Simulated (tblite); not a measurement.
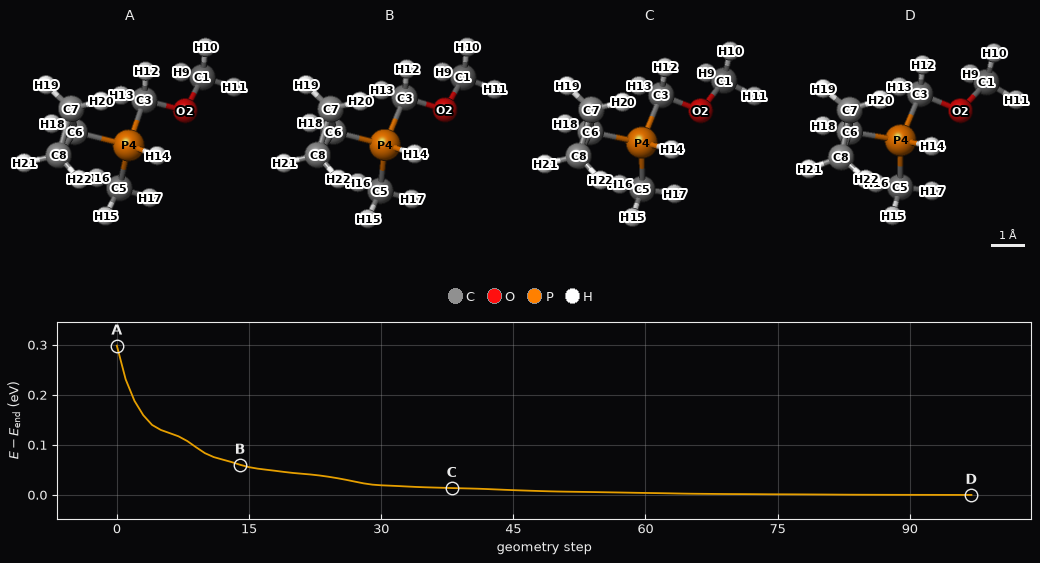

Frames of a relaxation of C6H14OP (charge +1), marked on the history of the run. The picture is a ball-and-stick view, seen from a free direction.

Theory: GFN2-xTB geometry optimisation, gas phase (tblite). 

Describe the path.

Over 97 geometry steps the energy falls by 0.299 eV. The largest move after the best rigid fit is that of H11, 0.45 Å. Largest moves by element: H 0.45 Å, P 0.34 Å, C 0.26 Å, O 0.15 Å. Among the contacts that change: P4–H14 1.419 → 1.377 Å, C3–P4 1.791 → 1.823 Å, P4–C6 1.818 → 1.795 Å, C6–C8 1.493 → 1.509 Å. Among the angles between lasting bonds that change: C3–P4–H14 115.6° → 104.2°, C3–P4–C6 104.5° → 114.3°, C5–P4–C6 103.5° → 112.3°. From step 0 to 14: H14 moves most (0.20 Å), energy −0.238 eV. From step 14 to 38: H11 moves most (0.23 Å), energy −0.046 eV. From step 38 to 97: H21 moves most (0.20 Å), energy −0.014 eV.

```tsv
step	E − E(0), eV
0	0.0000
1	-0.0674
2	-0.1104
3	-0.1391
4	-0.1585
5	-0.1687
6	-0.1749
7	-0.1813
8	-0.1909
9	-0.2033
10	-0.2150
15	-0.2430
19	-0.2526
24	-0.2621
28	-0.2754
33	-0.2817
37	-0.2843
42	-0.2867
47	-0.2902
51	-0.2920
56	-0.2933
60	-0.2946
65	-0.2961
70	-0.2968
74	-0.2972
79	-0.2976
83	-0.2980
88	-0.2983
92	-0.2984
97	-0.2985
```

The GFN2-xTB geometry optimisation behind this (22 atoms in its input) took 0.76 s on one thread of Arm Neoverse V1, with a peak memory of 0.18 GiB. The host was shared, so the time is rough.
